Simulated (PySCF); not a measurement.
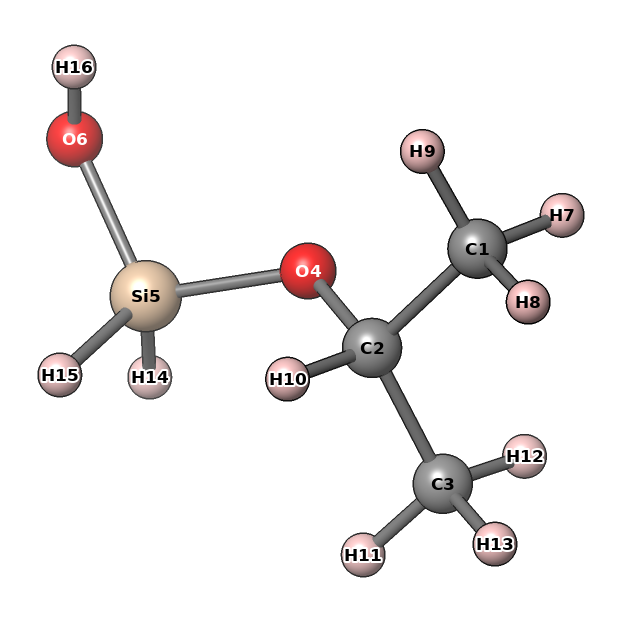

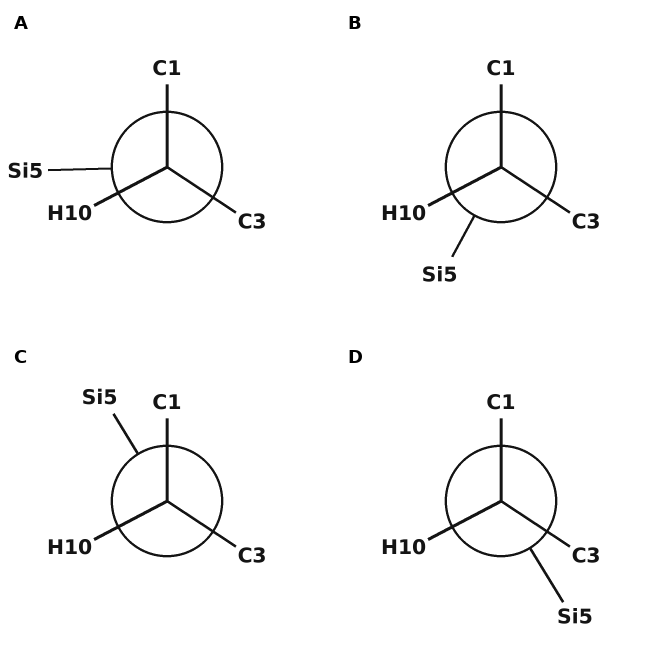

Atoms fade into the background with distance from the viewer. Bonds that would overlap in a projection are set slightly apart. Computed geometry: PBE0-D3(BJ)/def2-SVP optimisation. No frequency run is at hand to confirm it as a minimum.

Which Newman projection shows the view along C2–O4, with C2 in front?

Answer. B. The torsion angle C1–C2–O4–Si5 is −152°, antiperiplanar (anti).

The PBE0-D3(BJ)/def2-SVP geometry optimisation behind this (16 atoms in its input) took 2.2 min of wall time on one thread (processor not recorded).
